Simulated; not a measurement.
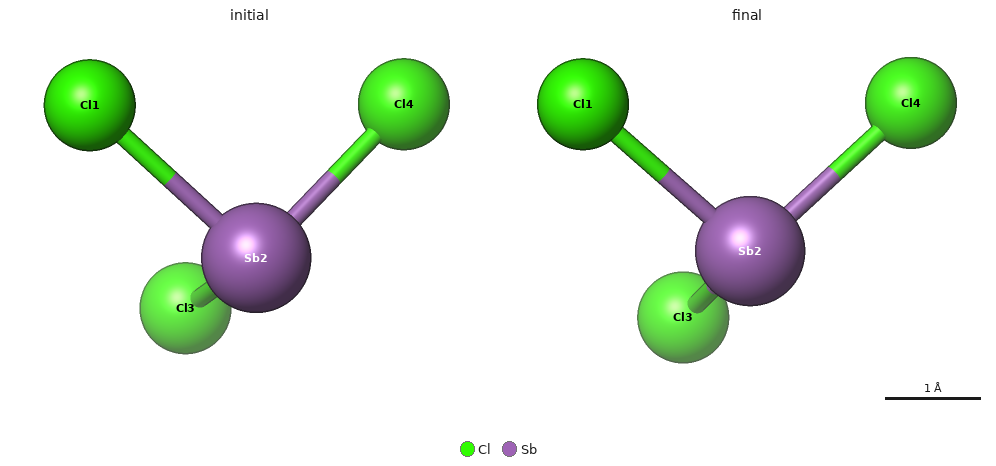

The structure of SbCl3 (coarse preliminary run) before (left) and after (right) a relaxation, at one scale.

The picture is a ball-and-stick view, seen from a free direction.

The start comes from a force field.

The calculation used RKS PBE-D4/def2-SVP.

Input
```yaml
crystal:
  periodic: [false, false, false]
  atoms:
    - {symbol: Cl, position_ang: [0.440900, 0.281000, 1.958500]}
    - {symbol: Sb, position_ang: [0.919600, -0.229500, -0.332600]}
    - {symbol: Cl, position_ang: [-0.980600, -1.727400, -0.488000]}
    - {symbol: Cl, position_ang: [-0.324300, 1.615600, -1.158300]}
basis:
  gaussian: {orbitals: def2-SVP}
hamiltonian: {xc: pbe, dispersion: d4}
relax: {f_tol: 0.03, max_steps: 200}
```

Question: Summarise the run.

Answer: The energy falls by 0.093 eV in 2 geometry steps. Largest force component: 0.94 eV/Å at the start, 0.011 eV/Å at the end. The atom that moves furthest after the best rigid fit is Sb2 (0.13 Å). Largest moves by element: Sb 0.13 Å, Cl 0.10 Å. Near-neighbour distances that change, for instance: Sb2–Cl3 2.425 → 2.390 Å, Sb2–Cl4 2.373 → 2.390 Å, Cl1–Sb2 2.396 → 2.390 Å. Among the angles between lasting bonds that change: Cl1–Sb2–Cl3 92.1° → 98.9°, Cl3–Sb2–Cl4 92.7° → 98.8°, Cl1–Sb2–Cl4 93.6° → 98.8°.

The run behind this (4 atoms in its input) needed 4.9 s of wall time on 2 threads (processor not recorded). The program was a development build.
